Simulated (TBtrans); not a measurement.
# Conductance against thickness: layers of Pt in Cu(111), on the host's sites

Runs of layers of Pt in Cu(111), on the host's sites, by LDA in SIESTA and TBtrans, SZP basis; each point is a run of its own. The atoms stand where they were built, without relaxation. Spin–orbit coupling is left out. Both spins are treated alike.

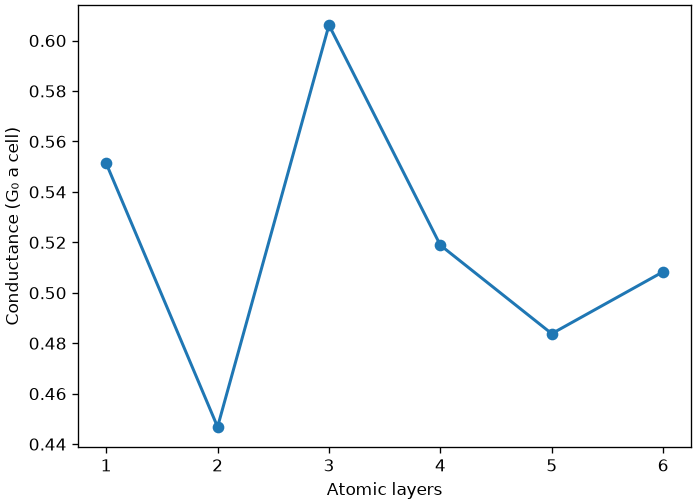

With one layer the conductance is 0.551 G₀ a cell, with six it is 0.508. It rises and falls from point to point rather than steadily; interference in the film and the limited mesh of k-points can both do that. In the plane the film is squeezed or stretched to the host's lattice.

Values given without a source come from calculations.

Wall times in the study that this comes from, which may hold more runs than are used here (TBtrans, transmission, LDA, k-mesh 10×10×2, basis SZP, transverse mesh 20×20), all on 4 MPI ranks of Arm Neoverse N1, shared host:

| formula | atoms | wall time |
| --- | --- | --- |
| Cu14Pt | 15 | 42 s |
| Cu13Pt2 | 15 | 41 s |
| Cu4Pt | 15 | 41 s |
| Cu7Pt2 | 18 | 43 s |
| Cu13Pt5 | 18 | 43 s |
| Cu2Pt | 18 | 43 s |

Each time is that of one step. Some steps read the files of earlier runs, which need not all be listed here.
